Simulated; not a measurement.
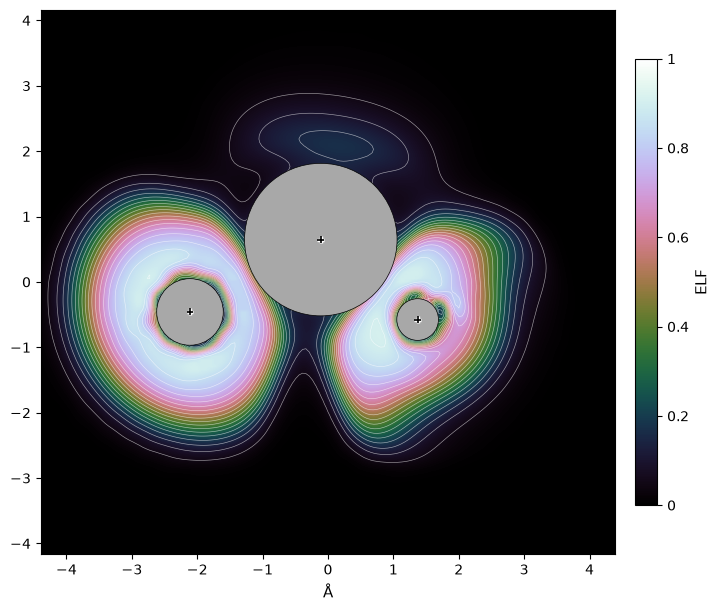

The ELF on a plane through atoms (crosses mark nuclei in the plane; grey discs cover the cores).

The calculation used isolated molecule in a Gaussian basis; Kohn-Sham density functional theory, functional PBE0.

Candidates:
A. H$_{8}$In$_{2}$N$_{2}$
B. ClH$_{2}$NOSW
C. CH$_{5}$MoNO$_{2}$S

### Which candidate gave the map?

Candidate B: ClH$_{2}$NOSW on the plane of atoms Cl1, W5 and N2, which holds Cl, N and W. W–N (1.92 Å): the ELF peaks at about 0.85 in the valence shell of N, 0.6 Å from its nucleus, and is about 0.35 at the midpoint. W–Cl (2.29 Å): the ELF peaks at about 0.85 in the valence shell of Cl, 0.9 Å from its nucleus, and is about 0.40 at the midpoint.

Run times: 3 timed runs behind this (inputs of 7 to 12 atoms) took 9 to 17 s of wall time each, on 2 threads of Arm Neoverse V1 or Arm Neoverse V2. The hosts were shared, and the program was a development build.
